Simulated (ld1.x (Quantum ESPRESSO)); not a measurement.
# Ir: generating and testing a TM potential

Do these settings give a usable potential? It is generated, then checked for transferability, scattering, ghosts and hardness.

Program: ld1.x (Quantum ESPRESSO) 7.5. Reference atom: LDA (PW92), scalar-relativistic, spherical and spin-unpolarised. All values are calculated.

### Step 1. Settings

Typed settings, in words:

```
element                 : iridium (Ir, Z = 77)
type                    : norm-conserving Troullier–Martins (Kleinman–Bylander form)
frozen core             : [Xe] 4f14
valence charge          : 9
reference configuration : 5d7 6s2 6p0
partial waves           : 6s (bound): rc 1.95 bohr; 6p (bound, empty): rc 2.90 bohr; 5d (bound): rc 1.25 bohr
local potential         : all-electron potential smoothed inside 1.50 bohr (lloc = -1)
core correction         : Bessel-smoothed model core, default radius (core density twice the valence density)
```

An earlier all-electron run gives the scale for the radii.

All-electron outer shells of the reference configuration (LDA (PW92), scalar-relativistic, ld1.x):

```json
{"shell": "4f", "level (eV)": "-62.54", "outermost node (bohr)": "–", "outermost maximum (bohr)": "0.39"}
{"shell": "5p", "level (eV)": "-54.92", "outermost node (bohr)": "0.54", "outermost maximum (bohr)": "1.01"}
{"shell": "5d", "level (eV)": "-7.36", "outermost node (bohr)": "0.59", "outermost maximum (bohr)": "1.31"}
{"shell": "6s", "level (eV)": "-6.58", "outermost node (bohr)": "1.17", "outermost maximum (bohr)": "2.38"}
{"shell": "6p", "level (eV)": "-1.35", "outermost node (bohr)": "1.39", "outermost maximum (bohr)": "3.43"}
```

### Step 2. The generation run

Input file Ir.in:

```
 &input
   title='Ir', zed=77., rel=1, dft='PW', iswitch=3,
   config='[Xe] 4f14 5d7 6s2 6p0',
   nld=3, rlderiv=3.15, eminld=-3.0, emaxld=5.0, deld=0.02
 /
 &inputp
   pseudotype=2, tm=.true., lloc=-1, rcloc=1.50,
   nlcc=.true., new_core_ps=.true.,
   file_pseudopw='Ir.UPF', file_wfcaegen='ae.wfc', file_wfcncgen='nc.wfc', file_beta='beta', file_chi='chi'
 /
3
6S  1  0   2.00   0.00  1.95  1.95  0.0
6P  2  1   0.00   0.00  2.90  2.90  0.0
5D  3  2   7.00   0.00  1.25  1.25  0.0
 &test
   configts(1)='5d7 6s2 6p0'
 /
```

The run is started by

```bash
$ ld1.x < Ir.in > Ir.out
```

What the program wrote to Ir.out (without the banner and most projector matrices):

```text
     Program LD1 v.7.5
     --------------------------- All-electron run ----------------------------

     Ir
     scalar relativistic calculation

     atomic number is 77.00
     dft =PW   lsd =0 sic =0 latt =0  beta=0.20 tr2=1.0E-14
     Exchange-correlation= PW
                           (   1   4   0   0   0   0   0)
     mesh =1277 r(mesh) = 100.10249 a.u. xmin = -7.00 dx = 0.01250
     1 Ry =  13.60569312 eV, c = 137.03599908

     n l     nl                  e(Ry)          e(Ha)          e(eV)
     1 0     1S 1( 2.00)     -5591.5124     -2795.7562    -76076.4021
     2 0     2S 1( 2.00)      -978.2355      -489.1177    -13309.5718
     2 1     2P 1( 6.00)      -850.1016      -425.0508    -11566.2216
     3 0     3S 1( 2.00)      -228.7718      -114.3859     -3112.5995
     3 1     3P 1( 6.00)      -191.3141       -95.6570     -2602.9609
     4 0     4S 1( 2.00)       -48.7543       -24.3771      -663.3359
     4 1     4P 1( 6.00)       -36.4659       -18.2330      -496.1443
     3 2     3D 1(10.00)      -150.0329       -75.0164     -2041.3010
     5 0     5S 1( 2.00)        -7.2248        -3.6124       -98.2977
     5 1     5P 1( 6.00)        -4.0369        -2.0184       -54.9245
     4 2     4D 1(10.00)       -21.3783       -10.6892      -290.8667
     4 3     4F 1(14.00)        -4.5965        -2.2983       -62.5389
     5 2     5D 1( 7.00)        -0.5406        -0.2703        -7.3556
     6 0     6S 1( 2.00)        -0.4839        -0.2420        -6.5842
     6 1     6P 1( 0.00)        -0.0989        -0.0495        -1.3462

     final scf error:  6.0E-15 reached in  28 iterations

     Etot =  -35634.989436 Ry,  -17817.494718 Ha, -484838.730706 eV

     Ekin =   39618.091542 Ry,   19809.045771 Ha,  539031.595643 eV
     Encl =  -88452.404794 Ry,  -44226.202397 Ha,-1203456.275621 eV
     Eh   =   13871.341209 Ry,    6935.670605 Ha,  188729.211698 eV
     Exc  =    -672.017393 Ry,    -336.008697 Ha,   -9143.262425 eV

     normalization and overlap integrals

     s(1S/1S) =  1.000000  <r> =   0.0174  <r2> =    0.0004  r(max) =   0.0108
     s(2S/2S) =  1.000000  <r> =   0.0736  <r2> =    0.0064  r(max) =   0.0620
     s(2P/2P) =  1.000000  <r> =   0.0663  <r2> =    0.0054  r(max) =   0.0514
     s(3S/3S) =  1.000000  <r> =   0.1906  <r2> =    0.0415  r(max) =   0.1749
     s(3P/3P) =  1.000000  <r> =   0.1914  <r2> =    0.0425  r(max) =   0.1749
     s(4S/4S) =  1.000000  <r> =   0.4236  <r2> =    0.2025  r(max) =   0.3990
     s(4P/4P) =  1.000000  <r> =   0.4508  <r2> =    0.2311  r(max) =   0.4195
     s(3D/3D) =  1.000000  <r> =   0.1733  <r2> =    0.0352  r(max) =   0.1414
     s(5S/5S) =  1.000000  <r> =   0.9766  <r2> =    1.0710  r(max) =   0.8880
     s(5P/5P) =  1.000000  <r> =   1.1329  <r2> =    1.4540  r(max) =   1.0062
     s(4D/4D) =  1.000000  <r> =   0.4787  <r2> =    0.2651  r(max) =   0.4247
     s(4F/4F) =  1.000000  <r> =   0.5352  <r2> =    0.3510  r(max) =   0.3940
     s(5D/5D) =  1.000000  <r> =   1.7208  <r2> =    3.5710  r(max) =   1.3083
     s(6S/6S) =  1.000000  <r> =   2.8821  <r2> =    9.5138  r(max) =   2.3838
     s(6P/6P) =  1.000000  <r> =   4.4705  <r2> =   23.6944  r(max) =   3.4253

     ------------------------ End of All-electron run ------------------------

     --------------------- Generating NC pseudopotential ---------------------

      Generating local potential from pseudized AE potential:
      Matching radius rcloc =   1.5000

      Local pseudo, rcloc= 1.501 Estimated cut-off energy=    11.23 Ry

      Computing core charge for nlcc:

       r > 1.20 : true rho core
      Core charge pseudized with two Bessel functions
      Integrated core pseudo-charge :  18.06

      Wfc   6S  rcut= 1.927  Using Troullier-Martins method

      Wfc   6P  rcut= 2.875  Using Troullier-Martins method

      Wfc   5D  rcut= 1.260  Using Troullier-Martins method

     ------------------- End of pseudopotential generation -------------------

     [... the all-electron block is printed once more ...]


     Computing logarithmic derivative in   3.15808
     Computing logarithmic derivative in   3.15808
     Computing the partial wave expansion
     R is outside the sphere for l=    0 j= 0.00
     R is outside the sphere for l=    1 j= 0.00
     R is outside the sphere for l=    2 j= 0.00

     ---------------------- Testing the pseudopotential ----------------------

     Ir
     scalar relativistic calculation

     atomic number is 77.00   valence charge is  9.00
     dft =PW   lsd =0 sic =0 latt =0  beta=0.20 tr2=1.0E-14
     mesh =1277 r(mesh) = 100.10249 xmin = -7.00 dx = 0.01250

     n l     nl             e AE (Ry)        e PS (Ry)    De AE-PS (Ry)
     3 2     5D   1( 7.00)       -0.54062       -0.54059       -0.00003
     1 0     6S   1( 2.00)       -0.48393       -0.48393       -0.00000
     2 1     6P   1( 0.00)       -0.09895       -0.09895       -0.00000

     eps = 4.8E-15  iter =  4

     Etot =  -35634.989436 Ry,  -17817.494718 Ha, -484838.730706 eV
     Etotps =   -78.259842 Ry,     -39.129921 Ha,   -1064.779397 eV

     Ekin =      30.780290 Ry,      15.390145 Ha,     418.787175 eV
     Encl =    -102.358658 Ry,     -51.179329 Ha,   -1392.660490 eV
     Ehrt =      37.494785 Ry,      18.747392 Ha,     510.142533 eV
     Ecxc =     -47.905804 Ry,     -23.952902 Ha,    -651.791675 eV
     (Ecc =     -37.151676 Ry,     -18.575838 Ha,    -505.474309 eV)
     Epseu=       3.729546 Ry,       1.864773 Ha,      50.743060 eV

     ---------------------- End of pseudopotential test ----------------------
```

Wall time 2.1 s (1 thread of Neoverse-V1, shared host). This counts the later configuration tests of the new file too.

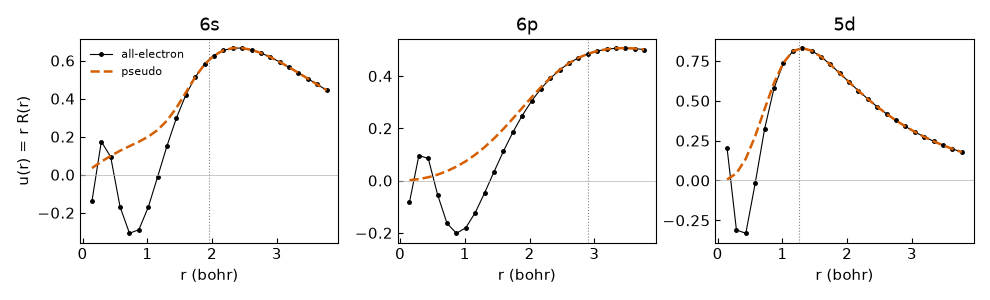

Bound waves of the atom and their pseudo partners (6s, 6p, 5d), with the matching radii dotted. The curves join 26 sampled radii, too few to resolve the innermost nodes.

### Step 3. Testing the new file in other configurations

Input file Ir.test.in:

```
 &input
   title='Ir', zed=77., rel=1, dft='PW', iswitch=2,
   config='[Xe] 4f14 5d7 6s2 6p0'
 /
 &test
   file_pseudo='Ir.UPF', nconf=10,
   configts(1)='5d7 6s2 6p0',
   configts(2)='5d7 6s1 6p0',
   configts(3)='5d7 6s0 6p0',
   configts(4)='5d6 6s0 6p0',
   configts(5)='5d7 6s1.5 6p0',
   configts(6)='5d7.5 6s1.5 6p0',
   configts(7)='5d7 6s0 6p2',
   configts(8)='5d7 6s0 6p1',
   configts(9)='5d7 6s2 6p0', lsdts(9)=1,
   configts(10)='5d7 6s1 6p0', lsdts(10)=1
 /
```

The run is started by

```bash
$ ld1.x < Ir.test.in > Ir.test.out
```

Ir.test.out, the pseudopotential blocks, each with the warnings that came before it:

```text
     ---------------------- Testing the pseudopotential ----------------------

     Ir
     scalar relativistic calculation

     atomic number is 77.00   valence charge is  9.00
     dft =PW   lsd =0 sic =0 latt =0  beta=0.20 tr2=1.0E-14
     mesh =1277 r(mesh) = 100.10249 xmin = -7.00 dx = 0.01250

     n l     nl             e AE (Ry)        e PS (Ry)    De AE-PS (Ry)
     3 2     5D   1( 7.00)       -0.54062       -0.54059       -0.00003
     1 0     6S   1( 2.00)       -0.48393       -0.48393       -0.00000
     2 1     6P   1( 0.00)       -0.09895       -0.09895       -0.00000

     eps = 5.4E-15  iter =  4

     Etot =  -35634.989436 Ry,  -17817.494718 Ha, -484838.730706 eV
     Etotps =   -78.259842 Ry,     -39.129921 Ha,   -1064.779394 eV

     Ekin =      30.780289 Ry,      15.390144 Ha,     418.787165 eV
     Encl =    -102.358657 Ry,     -51.179328 Ha,   -1392.660470 eV
     Ehrt =      37.494784 Ry,      18.747392 Ha,     510.142525 eV
     Ecxc =     -47.905804 Ry,     -23.952902 Ha,    -651.791672 eV
     (Ecc =     -37.151676 Ry,     -18.575838 Ha,    -505.474309 eV)
     Epseu=       3.729546 Ry,       1.864773 Ha,      50.743058 eV

     ---------------------- End of pseudopotential test ----------------------

     ---------------------- Testing the pseudopotential ----------------------

     Ir
     [...]
     n l     nl             e AE (Ry)        e PS (Ry)    De AE-PS (Ry)
     3 2     5D   1( 7.00)       -1.14547       -1.14417       -0.00130
     1 0     6S   1( 1.00)       -1.02228       -1.02297        0.00069
     2 1     6P   1( 0.00)       -0.54520       -0.54605        0.00085

     eps = 1.5E-16  iter =  7

     Etot =  -35634.241410 Ry,  -17817.120705 Ha, -484828.553300 eV
     Etotps =   -77.511261 Ry,     -38.755631 Ha,   -1054.594434 eV
     dEtot_ae =       0.748026 Ry
     dEtot_ps =       0.748581 Ry,   Delta E=      -0.000555 Ry

     [...]
     ---------------------- End of pseudopotential test ----------------------

     Warning: n=2, l=1 expected 0 nodes, found 1
     ---------------------- Testing the pseudopotential ----------------------

     Ir
     [...]
     n l     nl             e AE (Ry)        e PS (Ry)    De AE-PS (Ry)
     3 2     5D   1( 7.00)       -1.81610       -1.81456       -0.00153
     1 0     6S   1( 0.00)       -1.60737       -1.60988        0.00251
     2 1     6P   1( 0.00)       -1.04789       -1.17464        0.12676  !

     eps = 1.2E-17  iter =  7

     Etot =  -35632.930001 Ry,  -17816.465000 Ha, -484810.710660 eV
     Etotps =   -76.197975 Ry,     -38.098988 Ha,   -1036.726270 eV
     dEtot_ae =       2.059435 Ry
     dEtot_ps =       2.061867 Ry,   Delta E=      -0.002431 Ry

     [...]
     ---------------------- End of pseudopotential test ----------------------

     ---------------------- Testing the pseudopotential ----------------------

     Ir
     [...]
     n l     nl             e AE (Ry)        e PS (Ry)    De AE-PS (Ry)
     3 2     5D   1( 6.00)       -2.73352       -2.74287        0.00935  !
     1 0     6S   1( 0.00)       -2.33800       -2.34435        0.00635  !
     2 1     6P   1( 0.00)       -1.67657       -2.16292        0.48635  !

     eps = 6.9E-17  iter =  7

     Etot =  -35630.662972 Ry,  -17815.331486 Ha, -484779.866172 eV
     Etotps =   -73.927370 Ry,     -36.963685 Ha,   -1005.833110 eV
     dEtot_ae =       4.326463 Ry
     dEtot_ps =       4.332472 Ry,   Delta E=      -0.006009 Ry

     [...]
     ---------------------- End of pseudopotential test ----------------------

     ---------------------- Testing the pseudopotential ----------------------

     Ir
     [...]
     n l     nl             e AE (Ry)        e PS (Ry)    De AE-PS (Ry)
     3 2     5D   1( 7.00)       -0.83358       -0.83287       -0.00071
     1 0     6S   1( 1.50)       -0.74588       -0.74615        0.00027
     2 1     6P   1( 0.00)       -0.31232       -0.31263        0.00030

     eps = 9.0E-16  iter =  7

     Etot =  -35634.682758 Ry,  -17817.341379 Ha, -484834.558134 eV
     Etotps =   -77.952992 Ry,     -38.976496 Ha,   -1060.604488 eV
     dEtot_ae =       0.306678 Ry
     dEtot_ps =       0.306850 Ry,   Delta E=      -0.000172 Ry

     [...]
     ---------------------- End of pseudopotential test ----------------------

     ---------------------- Testing the pseudopotential ----------------------

     Ir
     [...]
     n l     nl             e AE (Ry)        e PS (Ry)    De AE-PS (Ry)
     3 2     5D   1( 7.50)       -0.47575       -0.47417       -0.00158
     1 0     6S   1( 1.50)       -0.45572       -0.45672        0.00100
     2 1     6P   1( 0.00)       -0.08716       -0.08815        0.00099

     eps = 1.8E-15  iter =  7

     Etot =  -35635.008624 Ry,  -17817.504312 Ha, -484838.991780 eV
     Etotps =   -78.278228 Ry,     -39.139114 Ha,   -1065.029552 eV
     dEtot_ae =      -0.019189 Ry
     dEtot_ps =      -0.018386 Ry,   Delta E=      -0.000802 Ry

     [...]
     ---------------------- End of pseudopotential test ----------------------

     ---------------------- Testing the pseudopotential ----------------------

     Ir
     [...]
     n l     nl             e AE (Ry)        e PS (Ry)    De AE-PS (Ry)
     3 2     5D   1( 7.00)       -0.78091       -0.78304        0.00213
     1 0     6S   1( 0.00)       -0.65777       -0.65798        0.00021
     2 1     6P   1( 2.00)       -0.21966       -0.21942       -0.00024

     eps = 1.8E-15  iter =  7

     Etot =  -35634.167102 Ry,  -17817.083551 Ha, -484827.542283 eV
     Etotps =   -77.436947 Ry,     -38.718474 Ha,   -1053.583340 eV
     dEtot_ae =       0.822334 Ry
     dEtot_ps =       0.822895 Ry,   Delta E=      -0.000561 Ry

     [...]
     ---------------------- End of pseudopotential test ----------------------

     ---------------------- Testing the pseudopotential ----------------------

     Ir
     [...]
     n l     nl             e AE (Ry)        e PS (Ry)    De AE-PS (Ry)
     3 2     5D   1( 7.00)       -1.25564       -1.25598        0.00034
     1 0     6S   1( 0.00)       -1.10206       -1.10258        0.00052
     2 1     6P   1( 1.00)       -0.61079       -0.61111        0.00033

     eps = 6.3E-15  iter = 11

     Etot =  -35633.758033 Ry,  -17816.879016 Ha, -484821.976615 eV
     Etotps =   -77.027785 Ry,     -38.513893 Ha,   -1048.016411 eV
     dEtot_ae =       1.231403 Ry
     dEtot_ps =       1.232057 Ry,   Delta E=      -0.000654 Ry

     [...]
     ---------------------- End of pseudopotential test ----------------------

     ---------------------- Testing the pseudopotential ----------------------

     Ir
     [...]
     n l     nl             e AE (Ry)        e PS (Ry)    De AE-PS (Ry)
     3 2     5D   1( 5.00)       -0.59224       -0.59259        0.00035
     1 0     6S   1( 1.00)       -0.51131       -0.51275        0.00144
     2 1     6P   1( 0.00)       -0.10905       -0.10981        0.00076
     3 2     5D   2( 2.00)       -0.47341       -0.47286       -0.00055
     1 0     6S   2( 1.00)       -0.45033       -0.44902       -0.00131
     2 1     6P   2( 0.00)       -0.08802       -0.08749       -0.00053

     eps = 7.8E-15  iter = 13

     Etot =  -35635.078269 Ry,  -17817.539134 Ha, -484839.939341 eV
     Etotps =   -78.349395 Ry,     -39.174697 Ha,   -1065.997821 eV
     dEtot_ae =      -0.088833 Ry
     dEtot_ps =      -0.089553 Ry,   Delta E=       0.000720 Ry

     [...]
     ---------------------- End of pseudopotential test ----------------------

     ---------------------- Testing the pseudopotential ----------------------

     Ir
     [...]
     n l     nl             e AE (Ry)        e PS (Ry)    De AE-PS (Ry)
     3 2     5D   1( 5.00)       -1.20432       -1.20356       -0.00076
     1 0     6S   1( 1.00)       -1.07027       -1.07218        0.00192
     2 1     6P   1( 0.00)       -0.57614       -0.57840        0.00226
     3 2     5D   2( 2.00)       -1.05504       -1.05227       -0.00277
     1 0     6S   2( 0.00)       -0.94590       -0.94471       -0.00120
     2 1     6P   2( 0.00)       -0.49418       -0.49320       -0.00098

     eps = 6.2E-15  iter = 15

     Etot =  -35634.382987 Ry,  -17817.191494 Ha, -484830.479550 eV
     Etotps =   -77.655233 Ry,     -38.827616 Ha,   -1056.553266 eV
     dEtot_ae =       0.606449 Ry
     dEtot_ps =       0.604609 Ry,   Delta E=       0.001839 Ry

     [...]
     ---------------------- End of pseudopotential test ----------------------
```

Excitation and ionisation energies from 5d7 6s2 6p0, with the error of the potential. Spin-polarised rows fill open shells by Hund's rule and count from the unpolarised reference. A star marks tests that logged a warning.

| valence configuration | charge | ΔE all-electron (eV) | error AE − PS (meV) |
| --- | --- | --- | --- |
| 5d7 6s1 6p0 | +1 | 10.177 | -7.6 |
| 5d7 6s0 6p0 * | +2 | 28.020 | -33 |
| 5d6 6s0 6p0 | +3 | 58.865 | -82 |
| 5d7 6s1.5 6p0 | +0.5 | 4.173 | -2.3 |
| 5d7.5 6s1.5 6p0 | 0 | -0.261 | -11 |
| 5d7 6s0 6p2 | 0 | 11.188 | -7.6 |
| 5d7 6s0 6p1 | +1 | 16.754 | -8.9 |
| 5d7 6s2 6p0 (spin-polarised) | 0 | -1.209 | +9.8 |
| 5d7 6s1 6p0 (spin-polarised) | +1 | 8.251 | +25 |

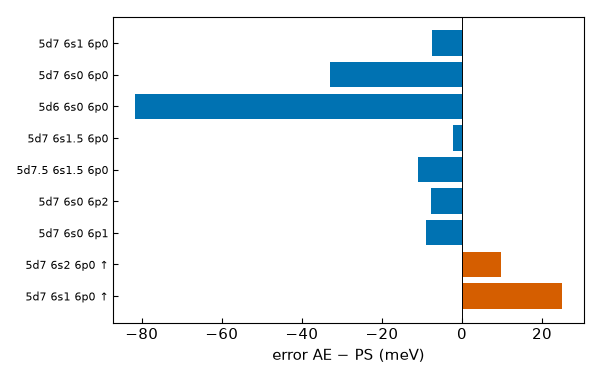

Error of the potential in each test configuration; ↑ marks spin-polarised tests.

### Step 4. Scattering by logarithmic derivatives

Taken from the files of the generation run. The phase is arctan(r·u′/u) with u = r·R, unwrapped, with energies in Ry. A pole is an energy at which the radial function vanishes at the test radius. The pseudo phase is shifted by a multiple of π to meet the all-electron one at the reference energy. Levels narrower than the energy grid can be missing from the poles. The last column is the largest difference on the grid between −1 and +1 Ry.

| channel | radius (bohr) | reference (Ry) | poles AE | poles PS | window around the reference with phases within 0.05 rad (Ry) | largest difference near zero (rad) |
| --- | --- | --- | --- | --- | --- | --- |
| s | 3.16 | -0.48 | 0.43 | 0.41, 3.65 | below 1.5 | 0.012 |
| p | 3.16 | -0.10 | 1.62 | 1.52 | below 2.4 | 0.009 |
| d | 3.16 | -0.54 | -0.39, 3.72 | -0.39, 3.69 | the whole range | 0.001 |

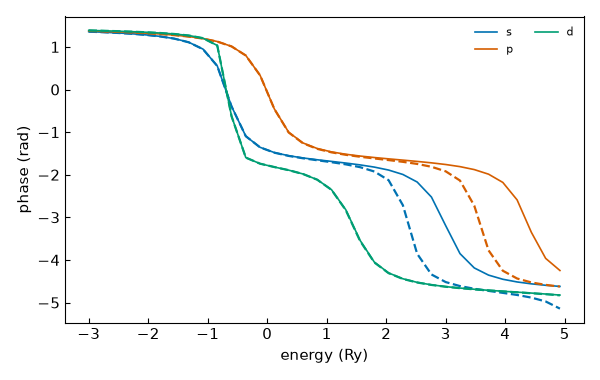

Phases by channel: all-electron solid, pseudo dashed.

### Step 5. Cutoff and ghost test in a Bessel basis

This step uses the generator's waves and projectors in a separate script. Basis: spherical Bessel functions vanishing at 20 bohr, q² up to the cutoff; potential fixed at the reference.

All-electron valence levels (Ry): 6s -0.4839, 6p -0.0989, 5d -0.5406. The lowest levels of each channel (Ry) by cutoff; the last column sums, over occupied levels, occupation times the distance from the level at 400 Ry. A positive value at high cutoff is not a bound level.

```
cutoff (Ry)     s #1     s #2     p #1     p #2     d #1    f #1  Σ f·Δε (mRy)
          8  -1.9058  -0.4103  -0.0987   0.0528  -0.0450  0.1149        3616.7
         15  -5.9666  -0.4721  -1.3230  -0.0989  -0.3192  0.1149        1573.5
         25  -7.9978  -0.4820  -2.8593  -0.0989  -0.5081  0.1149         231.2
         40  -8.4136  -0.4834  -3.3872  -0.0989  -0.5402  0.1149           3.9
         45  -8.4332  -0.4836  -3.4435  -0.0989  -0.5403  0.1149           2.9
         60  -8.4673  -0.4837  -3.4796  -0.0989  -0.5405  0.1149           1.5
         70  -8.4727  -0.4838  -3.4844  -0.0989  -0.5406  0.1149           0.5
         90  -8.4735  -0.4839  -3.4859  -0.0989  -0.5406  0.1149           0.3
        400  -8.4737  -0.4839  -3.4860  -0.0989  -0.5406  0.1149           0.0
```

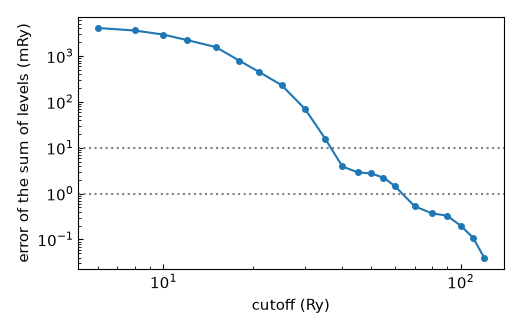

Occupation-weighted error of the valence levels against the cutoff; the dotted lines mark 10 and 1 mRy.

The sum stays within 10 mRy from 40 Ry and within 1 mRy from 70 Ry. The sum leaves out empty levels, which can need more. Ghost test: ghost states, bound below the all-electron valence or empty levels of the same l: s at -115.3 eV, p at -47.4 eV.

### Step 6. Summary of results

| quantity | value |
| --- | --- |
| cutoffs for 10 and 1 mRy, occupied levels | 40 Ry and 70 Ry |
| bound ghosts | s at -115.29 eV, p at -47.43 eV |
| largest test error (AE − PS), unpolarised tests | -82 meV, for 5d6 6s0 6p0 |
| largest phase difference near zero energy, channels read | 0.012 rad |

In words: A bound ghost (s, p) makes it unfit for use: electrons can fall into a state that the atom doesn't have. The worst unpolarised test, 5d6 6s0 6p0, is off by 82 meV on 58.9 eV; by total energies transferability rates as fair. That test lies far up in energy; among those under 40 eV, nearer to bonding, the largest error is 33 meV. It counts as of middling hardness, with 40 Ry needed at the looser tolerance. Near zero energy the phases of the channels with partial waves agree within 0.012 rad. These are tests on the free atom; a crystal test is still owed.
